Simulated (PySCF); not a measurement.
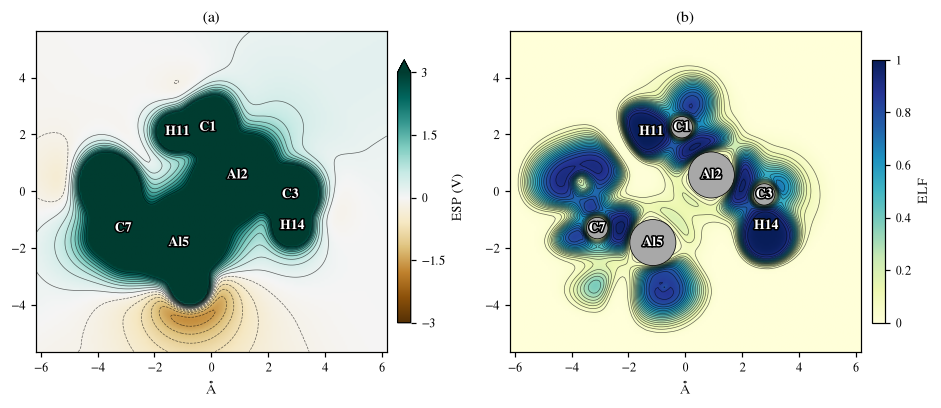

Figure. C3H7Al2Cl4F. (a) electrostatic potential; (b) electron localisation function on the plane of atoms Al2, C3 and H14. Grey discs cover the atomic cores in the ELF map.

Geometry: GFN2-xTB.

The calculation used PBE0/pcSseg-1, SCF density, gas phase, non-relativistic (PySCF).

Input file:

```
{"job": {"kind": "nmr", "xc": "PBE0", "basis": "pcSseg-1"}, "charge": 0, "multiplicity": 1}
C     -1.325623    -1.832383     0.705510
Al    -1.327956     0.021271     0.004505
C     -2.547788     1.424869    -0.686167
Cl     0.118637     1.139465     1.293248
Al     1.671643     0.945786    -0.220992
F      2.151898     2.501808    -0.493090
C      3.063785    -0.358877     0.449001
Cl     2.709472    -2.089461     0.574599
Cl     3.651467     0.002600    -1.241847
Cl     0.324063    -0.047797    -1.564730
H     -0.336819    -2.154703     1.057987
H     -1.636444    -2.566662    -0.044845
H     -2.009138    -1.963468     1.549862
H     -2.020699     2.309886    -1.066727
H     -3.235048     1.788391     0.084959
H     -3.183154     1.068459    -1.502809
H      3.924707    -0.177154     1.091625
```

Command:

```sh
OMP_NUM_THREADS=1 python probes_run.py task.json out
```

**What does the map show?**

Atoms in the plane: C, Al and H.
C–Al (1.98 Å): the ELF peaks at about 0.95 between the atoms: a polar covalent bond.
C–H (1.10 Å): the ELF climbs to about 1 towards the hydrogen, as it does in any bond to H; a covalent bond by its length.
C–Al (2.02 Å): the ELF peaks at about 0.95 between the atoms: a polar covalent bond.
The ELF also peaks beside F6 and Cl8, away from the bonds: lone-pair regions.
Outside the dense part of the molecule the potential is most negative (−1.7 V) near F6, which lies off the plane.

Run time: the PBE0/pcSseg-1 NMR shielding run behind this (17 atoms in its input) took 2.1 min of wall time on one thread of Arm Neoverse N1, with a peak memory of 1.2 GiB. The host was shared with other jobs.
